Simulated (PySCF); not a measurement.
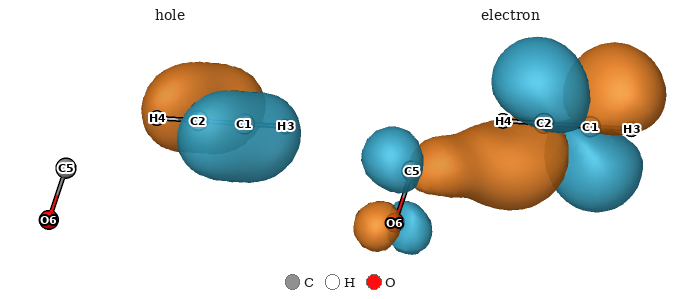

*C₃H₂O, SMILES `C#C.[C-]#[O+]`. Leading natural transition orbital pair of S₁ (TDA singlet states); the surfaces enclose about 85 % of each orbital's density.*

Method: CAM-B3LYP/def2-SVP; geometry: GFN2-xTB; program: PySCF. The pair's geometry is semi-empirical, so its contact may be too short or too long. Without diffuse functions Rydberg states are missing, so the states' numbers hold for this basis only.

The calculation's input:

```python
import numpy as np
from pyscf import gto, scf, dft, tdscf
from pyscf.scf import atom_ks, atom_hf
from scipy.linalg import block_diag

def solve(mol, dm0=None, hcore=None):
    mf = (dft.UKS if mol.spin else dft.RKS)(mol, xc='camb3lyp')
    mf.grids.level = 3
    mf = mf.density_fit(auxbasis='def2-universal-jkfit')
    mf.conv_tol, mf.max_cycle = 1e-8, 80
    if hcore is not None:
        mf.get_hcore = lambda *args: hcore
    mf.kernel(dm0)
    if not mf.converged:
        mf = mf.newton().run(mf.mo_coeff, mf.mo_occ, max_cycle=30)
    assert mf.converged, 'SCF not converged'
    return mf

mol = gto.M(atom='''
C     -2.51665     0.23035     0.00000
C     -1.45081    -0.30790     0.00000
H     -3.45702     0.69743     0.00000
H     -0.50718    -0.77564     0.00000
C      1.69676    -0.53836     0.00000
O      2.19855     0.47170     0.00000
''', basis='def2-svp', charge=0, spin=0, verbose=4)
mf = solve(mol)
td = mf.TDA()
td.nstates, td.singlet, td.conv_tol = 5, True, 1e-5
td.kernel()
td.analyze()
x, y = np.array([p[0] for p in td.xy]), np.array([p[1] + 0 * p[0] for p in td.xy])
f, mu = td.oscillator_strength(), td.transition_dipole()
nto = [td.get_nto(state=i + 1, verbose=4) for i in range(len(td.e))]
# spherically averaged free atoms, for the promolecule
atm = atom_ks.get_atm_nrks(mol, xc='camb3lyp')
pro = block_diag(*[(atm[a[0]][2] * atm[a[0]][3]) @ atm[a[0]][2].T for a in mol._atom])
np.savez('result.npz', e=td.e, f=f, ok=td.converged, w=[n[0] for n in nto], nto=[n[1] for n in nto], x=x, y=y, c=mf.mo_coeff, occ=mf.mo_occ, eps=mf.mo_energy, pro=pro, mu=mu)
```

Launched as:

```sh
OMP_NUM_THREADS=1 python input.py
```

The run took 42 s on 1 thread of Arm Neoverse V1, with other jobs on the host, peak memory 0.4 GiB.

**Where does the state lie, and where do hole and electron sit?**

6.80 eV (182 nm), f = 0.000 (dark); the leading pair carries 66 %; hole on C1 and C2 (47 % each), electron on C1 and C2 (37 % each), C5 (8 %) and H4 (8 %) (shares are of the whole state, not of the leading pair alone); their centroids lie 0.5 Å apart. In canonical orbitals it is mainly HOMO−1 → LUMO+2 (48 %). The HOMO–LUMO gap is 10.13 eV.
